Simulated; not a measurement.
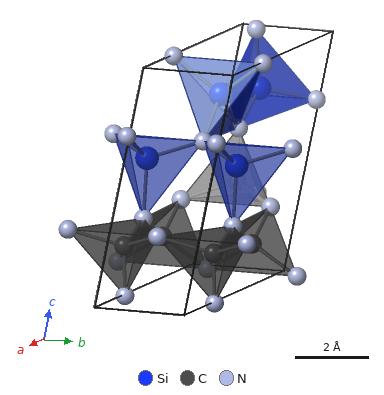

This polyhedral model is shown slightly off an axis. The frame is the conventional unit cell; atoms at its boundary are shown with their periodic copies. A few atoms beyond the faces are included.

Si$_{3}$C$_{3}$N$_{8}$, space group Pm (No. 6), a = 6.959 Å, b = 2.711 Å, c = 7.045 Å, α = 90.00°, β = 118.89°, γ = 90.00°. Origin of the cell: a structure type filled with these elements by a generator (whether the compound takes this form wasn't checked). Earlier steps of the study may have refined or changed the cell and positions. It went into a calculation with the program.

This one geometry was computed with an electronic-structure code (DFT, plane waves, PAW) at four levels of theory: PBE, r2SCAN, HSE06 and PBE0. It was relaxed beforehand with r2SCAN.

Which level gives the highest pressure at this volume, and what does that say about its equilibrium volume?

Highest: PBE (5.7 GPa), which points to the largest equilibrium volume. Lowest, with the smallest volume: HSE06 (-3.2 GPa) and PBE0 (-3.4 GPa). Levels within 0.5 GPa of each other can't be told apart.

How does the band gap change with the level of theory?

PBE: a gap of 2.13 eV, indirect; r2SCAN: a gap of 2.51 eV, indirect; HSE06: a gap of 3.64 eV, indirect; PBE0: a gap of 4.41 eV, indirect.

Collect the results in a table.

| level | cutoff (eV) | k-mesh of the run's cell | gap (eV) | pressure (GPa) |
| --- | --- | --- | --- | --- |
| PBE | 420 | 4×10×4 | 2.13 | 5.7 |
| r2SCAN | 500 | 4×10×4 | 2.51 | 0.0 |
| HSE06 | 420 | 4×6×4 | 3.64 | -3.2 |
| PBE0 | 420 | 4×6×4 | 4.41 | -3.4 |

Gaps are taken on the k-mesh, the band path or extra points of each run.

Wall-clock times with 14 atoms in the input: r2SCAN single point, 23 s; PBE band structure, 36 s; HSE06 single point, 86 s; PBE0 single point, 4 min. They ran on one NVIDIA H100 GPU, with 2 threads of AMD EPYC 7R13 (Zen 3). The times give a sense of scale, and aren't a controlled comparison. The hosts were shared, so the times are rough. The program was a development build.
